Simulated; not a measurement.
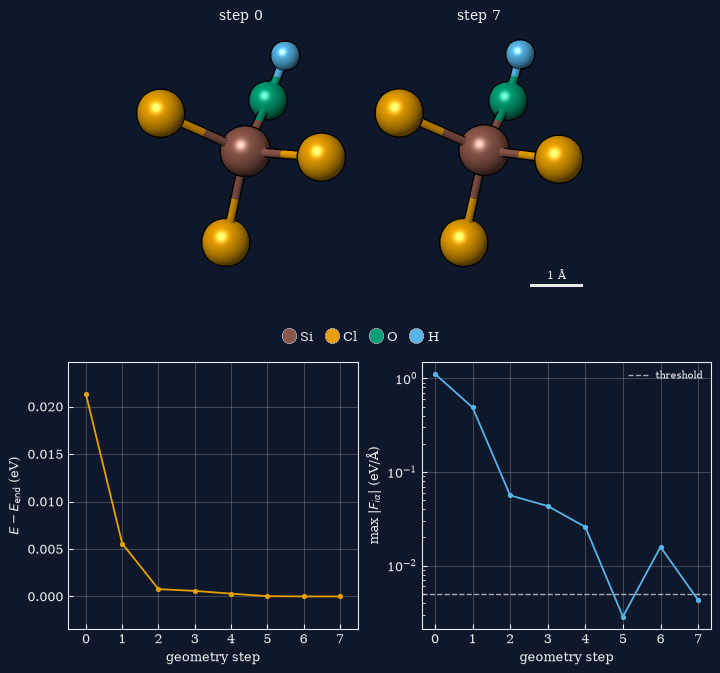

First and last geometry of a relaxation of SiHOCl3, with the history of the run. The picture is a ball-and-stick view, seen from a free direction.

It is one of the separated products of a reaction.

The calculation used RKS PBE0-D4/def2-TZVP.

Input file:
```yaml
crystal:
  periodic: [false, false, false]
  atoms:
    - {symbol: Si, position_ang: [-1.010019, 0.870022, -0.664430]}
    - {symbol: Cl, position_ang: [-1.651286, 1.705506, -2.391970]}
    - {symbol: Cl, position_ang: [-2.084486, -0.767327, -0.224190]}
    - {symbol: Cl, position_ang: [-1.109603, 2.252800, 0.801398]}
    - {symbol: O, position_ang: [0.537578, 0.350488, -0.849253]}
    - {symbol: H, position_ang: [1.220915, 1.019576, -0.951610]}
basis:
  gaussian: {orbitals: def2-TZVP}
hamiltonian: {xc: pbe0, dispersion: d4}
relax: {f_tol: 0.005, max_steps: 200}
```

Command:
```bash
dft run in.yaml --threads 4 --pin off --events-out ev --progress --plain --max-ram 46080MiB --backend cuda --devices 0, --max-vram 37GiB
```

> Read the history and describe the run.

It converged. H6 moves most after the best rigid fit: 0.067 Å. Largest moves by element: H 0.067 Å, Cl 0.048 Å, O 0.041 Å, Si 0.030 Å. Some distances before and after: Si1–O5 1.643 → 1.616 Å, Si1–Cl3 2.007 → 2.017 Å, Si1–Cl2 2.023 → 2.031 Å. After 7 geometry steps the energy has fallen by 0.021 eV. Largest force component: 1.1 eV/Å at the start, 0.0043 eV/Å at the end. The forces were under the threshold at step 5 (counted from 0), but the run went on from there.

Timing: the PBE0-D4/def2-TZVP relaxation behind this (6 atoms in its input) took 7 s (wall time) on one NVIDIA H100 GPU, with 4 threads of AMD EPYC 7R13. The host and GPU were shared, so the time is rough. The program was a development build.
